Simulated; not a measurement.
# AlN (P6_3mc): the host for defect calculations, part 2 of 4

Aim: the runs on the perfect crystal AlN (P6_3mc) that a defect calculation needs first.

Plane-wave PAW DFT, LDA; single point of the host's primitive cell on a dense mesh (the session's first sound run).

So far: Starting point; Primitive cell on a dense mesh.

### 3. Self-consistent run

This step: plane-wave PAW DFT, LDA; single point of the defect-free supercell, a test of its k-points.

System of this step: AlN (P6_3mc). The cell holds 192 atoms: 96 Al and 96 N. Its edges and angles: a = 12.355 Å, b = 12.355 Å, c = 14.830 Å, α = 90.0°, β = 90.0°, γ = 120.0°.

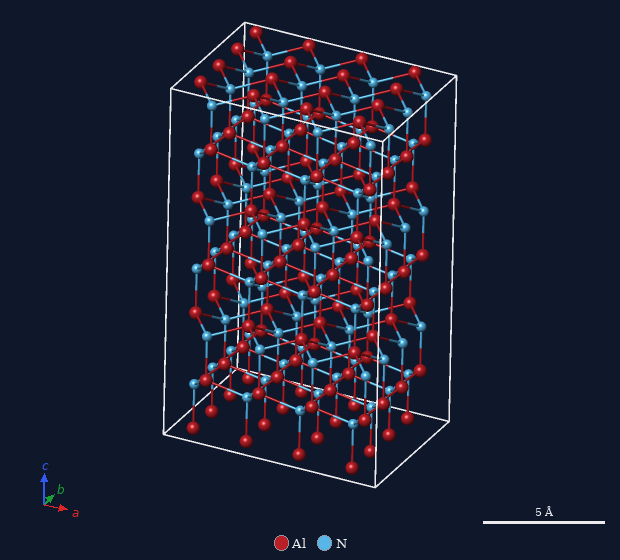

The cell of this step (aluminium red, nitrogen blue). Some periodic images of atoms are drawn too.

File pristine.sampling/input.yaml:

```yaml
crystal:
  lattice:
    - [12.3550845635, 0.0, 0.0]
    - [-6.1775422818, 10.6998170979, 0.0]
    - [0.0, 0.0, 14.8298143552]
  atoms:
    - { symbol: Al, position: [0.1666666667, 0.0833333333, 0.1656691832] }
    - { symbol: Al, position: [0.0833333333, 0.1666666667, 0.3323358498] }
    - { symbol: "N", position: [0.0833333333, 0.1666666667, 0.1263308168] }
    - { symbol: "N", position: [0.1666666667, 0.0833333333, 0.2929974835] }
    - { symbol: Al, position: [0.1666666667, 0.0833333333, 0.4990025165] }
    - { symbol: Al, position: [0.0833333333, 0.1666666667, 0.6656691832] }
    - { symbol: "N", position: [0.0833333333, 0.1666666667, 0.4596641502] }
    - { symbol: "N", position: [0.1666666667, 0.0833333333, 0.6263308168] }
    - { symbol: Al, position: [0.1666666667, 0.0833333333, 0.8323358498] }
    - { symbol: Al, position: [0.0833333333, 0.1666666667, 0.9990025165] }
    - { symbol: "N", position: [0.0833333333, 0.1666666667, 0.7929974835] }
    - { symbol: "N", position: [0.1666666667, 0.0833333333, 0.9596641502] }
    - { symbol: Al, position: [0.1666666667, 0.3333333333, 0.1656691832] }
    - { symbol: Al, position: [0.0833333333, 0.4166666667, 0.3323358498] }
    - { symbol: "N", position: [0.0833333333, 0.4166666667, 0.1263308168] }
    - { symbol: "N", position: [0.1666666667, 0.3333333333, 0.2929974835] }
    - { symbol: Al, position: [0.1666666667, 0.3333333333, 0.4990025165] }
    - { symbol: Al, position: [0.0833333333, 0.4166666667, 0.6656691832] }
    - { symbol: "N", position: [0.0833333333, 0.4166666667, 0.4596641502] }
    - { symbol: "N", position: [0.1666666667, 0.3333333333, 0.6263308168] }
    - { symbol: Al, position: [0.1666666667, 0.3333333333, 0.8323358498] }
    - { symbol: Al, position: [0.0833333333, 0.4166666667, 0.9990025165] }
    - { symbol: "N", position: [0.0833333333, 0.4166666667, 0.7929974835] }
    - { symbol: "N", position: [0.1666666667, 0.3333333333, 0.9596641502] }
    - { symbol: Al, position: [0.1666666667, 0.5833333333, 0.1656691832] }
    - { symbol: Al, position: [0.0833333333, 0.6666666667, 0.3323358498] }
    - { symbol: "N", position: [0.0833333333, 0.6666666667, 0.1263308168] }
    - { symbol: "N", position: [0.1666666667, 0.5833333333, 0.2929974835] }
    - { symbol: Al, position: [0.1666666667, 0.5833333333, 0.4990025165] }
    - { symbol: Al, position: [0.0833333333, 0.6666666667, 0.6656691832] }
    - { symbol: "N", position: [0.0833333333, 0.6666666667, 0.4596641502] }
    - { symbol: "N", position: [0.1666666667, 0.5833333333, 0.6263308168] }
    - { symbol: Al, position: [0.1666666667, 0.5833333333, 0.8323358498] }
    - { symbol: Al, position: [0.0833333333, 0.6666666667, 0.9990025165] }
    - { symbol: "N", position: [0.0833333333, 0.6666666667, 0.7929974835] }
    - { symbol: "N", position: [0.1666666667, 0.5833333333, 0.9596641502] }
    - { symbol: Al, position: [0.1666666667, 0.8333333333, 0.1656691832] }
    - { symbol: Al, position: [0.0833333333, 0.9166666667, 0.3323358498] }
    - { symbol: "N", position: [0.0833333333, 0.9166666667, 0.1263308168] }
    - { symbol: "N", position: [0.1666666667, 0.8333333333, 0.2929974835] }
    - { symbol: Al, position: [0.1666666667, 0.8333333333, 0.4990025165] }
    - { symbol: Al, position: [0.0833333333, 0.9166666667, 0.6656691832] }
    - { symbol: "N", position: [0.0833333333, 0.9166666667, 0.4596641502] }
    - { symbol: "N", position: [0.1666666667, 0.8333333333, 0.6263308168] }
    - { symbol: Al, position: [0.1666666667, 0.8333333333, 0.8323358498] }
    - { symbol: Al, position: [0.0833333333, 0.9166666667, 0.9990025165] }
    - { symbol: "N", position: [0.0833333333, 0.9166666667, 0.7929974835] }
    - { symbol: "N", position: [0.1666666667, 0.8333333333, 0.9596641502] }
    - { symbol: Al, position: [0.4166666667, 0.0833333333, 0.1656691832] }
    - { symbol: Al, position: [0.3333333333, 0.1666666667, 0.3323358498] }
    - { symbol: "N", position: [0.3333333333, 0.1666666667, 0.1263308168] }
    - { symbol: "N", position: [0.4166666667, 0.0833333333, 0.2929974835] }
    - { symbol: Al, position: [0.4166666667, 0.0833333333, 0.4990025165] }
    - { symbol: Al, position: [0.3333333333, 0.1666666667, 0.6656691832] }
    - { symbol: "N", position: [0.3333333333, 0.1666666667, 0.4596641502] }
    - { symbol: "N", position: [0.4166666667, 0.0833333333, 0.6263308168] }
    - { symbol: Al, position: [0.4166666667, 0.0833333333, 0.8323358498] }
    - { symbol: Al, position: [0.3333333333, 0.1666666667, 0.9990025165] }
    - { symbol: "N", position: [0.3333333333, 0.1666666667, 0.7929974835] }
    - { symbol: "N", position: [0.4166666667, 0.0833333333, 0.9596641502] }
    - { symbol: Al, position: [0.4166666667, 0.3333333333, 0.1656691832] }
    - { symbol: Al, position: [0.3333333333, 0.4166666667, 0.3323358498] }
    - { symbol: "N", position: [0.3333333333, 0.4166666667, 0.1263308168] }
    - { symbol: "N", position: [0.4166666667, 0.3333333333, 0.2929974835] }
    - { symbol: Al, position: [0.4166666667, 0.3333333333, 0.4990025165] }
    - { symbol: Al, position: [0.3333333333, 0.4166666667, 0.6656691832] }
    - { symbol: "N", position: [0.3333333333, 0.4166666667, 0.4596641502] }
    - { symbol: "N", position: [0.4166666667, 0.3333333333, 0.6263308168] }
    - { symbol: Al, position: [0.4166666667, 0.3333333333, 0.8323358498] }
    - { symbol: Al, position: [0.3333333333, 0.4166666667, 0.9990025165] }
    - { symbol: "N", position: [0.3333333333, 0.4166666667, 0.7929974835] }
    - { symbol: "N", position: [0.4166666667, 0.3333333333, 0.9596641502] }
    - { symbol: Al, position: [0.4166666667, 0.5833333333, 0.1656691832] }
    - { symbol: Al, position: [0.3333333333, 0.6666666667, 0.3323358498] }
    - { symbol: "N", position: [0.3333333333, 0.6666666667, 0.1263308168] }
    - { symbol: "N", position: [0.4166666667, 0.5833333333, 0.2929974835] }
    - { symbol: Al, position: [0.4166666667, 0.5833333333, 0.4990025165] }
    - { symbol: Al, position: [0.3333333333, 0.6666666667, 0.6656691832] }
    - { symbol: "N", position: [0.3333333333, 0.6666666667, 0.4596641502] }
    - { symbol: "N", position: [0.4166666667, 0.5833333333, 0.6263308168] }
    - { symbol: Al, position: [0.4166666667, 0.5833333333, 0.8323358498] }
    - { symbol: Al, position: [0.3333333333, 0.6666666667, 0.9990025165] }
    - { symbol: "N", position: [0.3333333333, 0.6666666667, 0.7929974835] }
    - { symbol: "N", position: [0.4166666667, 0.5833333333, 0.9596641502] }
    - { symbol: Al, position: [0.4166666667, 0.8333333333, 0.1656691832] }
    - { symbol: Al, position: [0.3333333333, 0.9166666667, 0.3323358498] }
    - { symbol: "N", position: [0.3333333333, 0.9166666667, 0.1263308168] }
    - { symbol: "N", position: [0.4166666667, 0.8333333333, 0.2929974835] }
    - { symbol: Al, position: [0.4166666667, 0.8333333333, 0.4990025165] }
    - { symbol: Al, position: [0.3333333333, 0.9166666667, 0.6656691832] }
    - { symbol: "N", position: [0.3333333333, 0.9166666667, 0.4596641502] }
    - { symbol: "N", position: [0.4166666667, 0.8333333333, 0.6263308168] }
    - { symbol: Al, position: [0.4166666667, 0.8333333333, 0.8323358498] }
    - { symbol: Al, position: [0.3333333333, 0.9166666667, 0.9990025165] }
    - { symbol: "N", position: [0.3333333333, 0.9166666667, 0.7929974835] }
    - { symbol: "N", position: [0.4166666667, 0.8333333333, 0.9596641502] }
    - { symbol: Al, position: [0.6666666667, 0.0833333333, 0.1656691832] }
    - { symbol: Al, position: [0.5833333333, 0.1666666667, 0.3323358498] }
    - { symbol: "N", position: [0.5833333333, 0.1666666667, 0.1263308168] }
    - { symbol: "N", position: [0.6666666667, 0.0833333333, 0.2929974835] }
    - { symbol: Al, position: [0.6666666667, 0.0833333333, 0.4990025165] }
    - { symbol: Al, position: [0.5833333333, 0.1666666667, 0.6656691832] }
    - { symbol: "N", position: [0.5833333333, 0.1666666667, 0.4596641502] }
    - { symbol: "N", position: [0.6666666667, 0.0833333333, 0.6263308168] }
    - { symbol: Al, position: [0.6666666667, 0.0833333333, 0.8323358498] }
    - { symbol: Al, position: [0.5833333333, 0.1666666667, 0.9990025165] }
    - { symbol: "N", position: [0.5833333333, 0.1666666667, 0.7929974835] }
    - { symbol: "N", position: [0.6666666667, 0.0833333333, 0.9596641502] }
    - { symbol: Al, position: [0.6666666667, 0.3333333333, 0.1656691832] }
    - { symbol: Al, position: [0.5833333333, 0.4166666667, 0.3323358498] }
    - { symbol: "N", position: [0.5833333333, 0.4166666667, 0.1263308168] }
    - { symbol: "N", position: [0.6666666667, 0.3333333333, 0.2929974835] }
    - { symbol: Al, position: [0.6666666667, 0.3333333333, 0.4990025165] }
    - { symbol: Al, position: [0.5833333333, 0.4166666667, 0.6656691832] }
    - { symbol: "N", position: [0.5833333333, 0.4166666667, 0.4596641502] }
    - { symbol: "N", position: [0.6666666667, 0.3333333333, 0.6263308168] }
    - { symbol: Al, position: [0.6666666667, 0.3333333333, 0.8323358498] }
    - { symbol: Al, position: [0.5833333333, 0.4166666667, 0.9990025165] }
    - { symbol: "N", position: [0.5833333333, 0.4166666667, 0.7929974835] }
    - { symbol: "N", position: [0.6666666667, 0.3333333333, 0.9596641502] }
    - { symbol: Al, position: [0.6666666667, 0.5833333333, 0.1656691832] }
    - { symbol: Al, position: [0.5833333333, 0.6666666667, 0.3323358498] }
    - { symbol: "N", position: [0.5833333333, 0.6666666667, 0.1263308168] }
    - { symbol: "N", position: [0.6666666667, 0.5833333333, 0.2929974835] }
    - { symbol: Al, position: [0.6666666667, 0.5833333333, 0.4990025165] }
    - { symbol: Al, position: [0.5833333333, 0.6666666667, 0.6656691832] }
    - { symbol: "N", position: [0.5833333333, 0.6666666667, 0.4596641502] }
    - { symbol: "N", position: [0.6666666667, 0.5833333333, 0.6263308168] }
    - { symbol: Al, position: [0.6666666667, 0.5833333333, 0.8323358498] }
    - { symbol: Al, position: [0.5833333333, 0.6666666667, 0.9990025165] }
    - { symbol: "N", position: [0.5833333333, 0.6666666667, 0.7929974835] }
    - { symbol: "N", position: [0.6666666667, 0.5833333333, 0.9596641502] }
    - { symbol: Al, position: [0.6666666667, 0.8333333333, 0.1656691832] }
    - { symbol: Al, position: [0.5833333333, 0.9166666667, 0.3323358498] }
    - { symbol: "N", position: [0.5833333333, 0.9166666667, 0.1263308168] }
    - { symbol: "N", position: [0.6666666667, 0.8333333333, 0.2929974835] }
    - { symbol: Al, position: [0.6666666667, 0.8333333333, 0.4990025165] }
    - { symbol: Al, position: [0.5833333333, 0.9166666667, 0.6656691832] }
    - { symbol: "N", position: [0.5833333333, 0.9166666667, 0.4596641502] }
    - { symbol: "N", position: [0.6666666667, 0.8333333333, 0.6263308168] }
    - { symbol: Al, position: [0.6666666667, 0.8333333333, 0.8323358498] }
    - { symbol: Al, position: [0.5833333333, 0.9166666667, 0.9990025165] }
    - { symbol: "N", position: [0.5833333333, 0.9166666667, 0.7929974835] }
    - { symbol: "N", position: [0.6666666667, 0.8333333333, 0.9596641502] }
    - { symbol: Al, position: [0.9166666667, 0.0833333333, 0.1656691832] }
    - { symbol: Al, position: [0.8333333333, 0.1666666667, 0.3323358498] }
    - { symbol: "N", position: [0.8333333333, 0.1666666667, 0.1263308168] }
    - { symbol: "N", position: [0.9166666667, 0.0833333333, 0.2929974835] }
    - { symbol: Al, position: [0.9166666667, 0.0833333333, 0.4990025165] }
    - { symbol: Al, position: [0.8333333333, 0.1666666667, 0.6656691832] }
    - { symbol: "N", position: [0.8333333333, 0.1666666667, 0.4596641502] }
    - { symbol: "N", position: [0.9166666667, 0.0833333333, 0.6263308168] }
    - { symbol: Al, position: [0.9166666667, 0.0833333333, 0.8323358498] }
    - { symbol: Al, position: [0.8333333333, 0.1666666667, 0.9990025165] }
    - { symbol: "N", position: [0.8333333333, 0.1666666667, 0.7929974835] }
    - { symbol: "N", position: [0.9166666667, 0.0833333333, 0.9596641502] }
    - { symbol: Al, position: [0.9166666667, 0.3333333333, 0.1656691832] }
    - { symbol: Al, position: [0.8333333333, 0.4166666667, 0.3323358498] }
    - { symbol: "N", position: [0.8333333333, 0.4166666667, 0.1263308168] }
    - { symbol: "N", position: [0.9166666667, 0.3333333333, 0.2929974835] }
    - { symbol: Al, position: [0.9166666667, 0.3333333333, 0.4990025165] }
    - { symbol: Al, position: [0.8333333333, 0.4166666667, 0.6656691832] }
    - { symbol: "N", position: [0.8333333333, 0.4166666667, 0.4596641502] }
    - { symbol: "N", position: [0.9166666667, 0.3333333333, 0.6263308168] }
    - { symbol: Al, position: [0.9166666667, 0.3333333333, 0.8323358498] }
    - { symbol: Al, position: [0.8333333333, 0.4166666667, 0.9990025165] }
    - { symbol: "N", position: [0.8333333333, 0.4166666667, 0.7929974835] }
    - { symbol: "N", position: [0.9166666667, 0.3333333333, 0.9596641502] }
    - { symbol: Al, position: [0.9166666667, 0.5833333333, 0.1656691832] }
    - { symbol: Al, position: [0.8333333333, 0.6666666667, 0.3323358498] }
    - { symbol: "N", position: [0.8333333333, 0.6666666667, 0.1263308168] }
    - { symbol: "N", position: [0.9166666667, 0.5833333333, 0.2929974835] }
    - { symbol: Al, position: [0.9166666667, 0.5833333333, 0.4990025165] }
    - { symbol: Al, position: [0.8333333333, 0.6666666667, 0.6656691832] }
    - { symbol: "N", position: [0.8333333333, 0.6666666667, 0.4596641502] }
    - { symbol: "N", position: [0.9166666667, 0.5833333333, 0.6263308168] }
    - { symbol: Al, position: [0.9166666667, 0.5833333333, 0.8323358498] }
    - { symbol: Al, position: [0.8333333333, 0.6666666667, 0.9990025165] }
    - { symbol: "N", position: [0.8333333333, 0.6666666667, 0.7929974835] }
    - { symbol: "N", position: [0.9166666667, 0.5833333333, 0.9596641502] }
    - { symbol: Al, position: [0.9166666667, 0.8333333333, 0.1656691832] }
    - { symbol: Al, position: [0.8333333333, 0.9166666667, 0.3323358498] }
    - { symbol: "N", position: [0.8333333333, 0.9166666667, 0.1263308168] }
    - { symbol: "N", position: [0.9166666667, 0.8333333333, 0.2929974835] }
    - { symbol: Al, position: [0.9166666667, 0.8333333333, 0.4990025165] }
    - { symbol: Al, position: [0.8333333333, 0.9166666667, 0.6656691832] }
    - { symbol: "N", position: [0.8333333333, 0.9166666667, 0.4596641502] }
    - { symbol: "N", position: [0.9166666667, 0.8333333333, 0.6263308168] }
    - { symbol: Al, position: [0.9166666667, 0.8333333333, 0.8323358498] }
    - { symbol: Al, position: [0.8333333333, 0.9166666667, 0.9990025165] }
    - { symbol: "N", position: [0.8333333333, 0.9166666667, 0.7929974835] }
    - { symbol: "N", position: [0.9166666667, 0.8333333333, 0.9596641502] }
basis:
  ecutwfc: 420
  xc_grid: 2
hamiltonian:
  xc: lda
kpoints:
  mp_grid: { grid: [1, 1, 1] }
scf:
  occupations: { method: fermi_dirac, width: 0.01 }
  max_iter: 80
```

Launch:

```bash
dft run input.yaml --threads 4 --pin off --max-ram 14131MiB --backend cpu --events-out ev --progress --plain --runs-dir out
```

Numbers of over 12 decimals in the logs are rounded to 6 here.

The log of the run:

```text
[...]
Crystal: 192 atoms, lattice volume = 1960.459 Å³
Basis set: ecut = 420 eV, 38359 PW (Γ), exchange–correlation on 180×180×200 points (8 copies of the dense FFT grid, shifted against one another)
Bands: 576, of which v1, the nominal top of the filled ones, is band 384 counted from 1 (383 counted from 0)
Symmetry: 576 space group operations
[...]
k-points: 1
[...]
SCF iter   1: F=—  HF=-85425.213376 eV  |F-HF|=—  |Δ(HF+E_count)|=         —  Δρ=8.52e-3  dr2=1.59e0  ethr=1.77e-3  ⟨swp⟩=6.0  Hψ=2621  notcnv=0  defer=54
[...]
SCF iter   3: F=—  HF=-85424.686976 eV  |F-HF|=—  |Δ(HF+E_count)|=   7.55e-2  Δρ=8.09e-4  dr2=7.90e-3  ethr=2.96e-5  ⟨swp⟩=2.0  Hψ=781  notcnv=0  defer=54
automatic band count: iteration 3 solves 445 bands in place of 576: the levels show a gap, and the empty bands left out lie too high to hold charge; the band table lists the bands solved (type scf.n_extra_bands for more)
SCF iter   4: F=—  HF=-85424.683675 eV  |F-HF|=—  |Δ(HF+E_count)|=   3.30e-3  Δρ=6.31e-5  dr2=4.05e-5  ethr=1.03e-6  ⟨swp⟩=2.0  Hψ=767  notcnv=0  defer=54
[...]
SCF iter   6: F=-85424.684036 eV  HF=-85424.684036 eV  |F-HF|=3.43e-9  |Δ(HF+E_count)|=   1.67e-7  Δρ=9.67e-7  dr2=9.49e-9  ethr=9.91e-11  ⟨swp⟩=1.0  Hψ=1223  notcnv=0
SCF 1 converged in 6 iterations: F = -85424.684036 eV  dr2 = 9.49e-9
[...]
SCF converged after 6 iterations
Free energy (F): -85424.684036 eV
[...]
Internal energy: -85424.684036 eV  (E = F + TS)
E sigma→0 (E₀):  -85424.684036 eV
Fermi energy:    9.320258 eV
[...]
```

It took 22 s on 4 threads of Arm Neoverse V1, shared host; peak memory 2.7 GiB.

This step gave:

| Quantity | Value |
| --- | --- |
| energy over dense mesh | 0.008337 eV/atom |

(Part 2 of 4 ends here.)

[Logs are printed without paths, hosts, clocks, repeated set-up lines and the standing remarks that a program may print on its own settings, such as how far it seeks lower states.]

[Hosts, paths, dates, database ids (printed as entryN), source tags and the programs' standing remarks are cut or masked in the printed files.]

[Runs of the host that timed out are not shown.]

[For some hosts the program warned that the k-mesh of the response run may be too coarse for force constants and the static dielectric constant; such warnings are not always shown.]
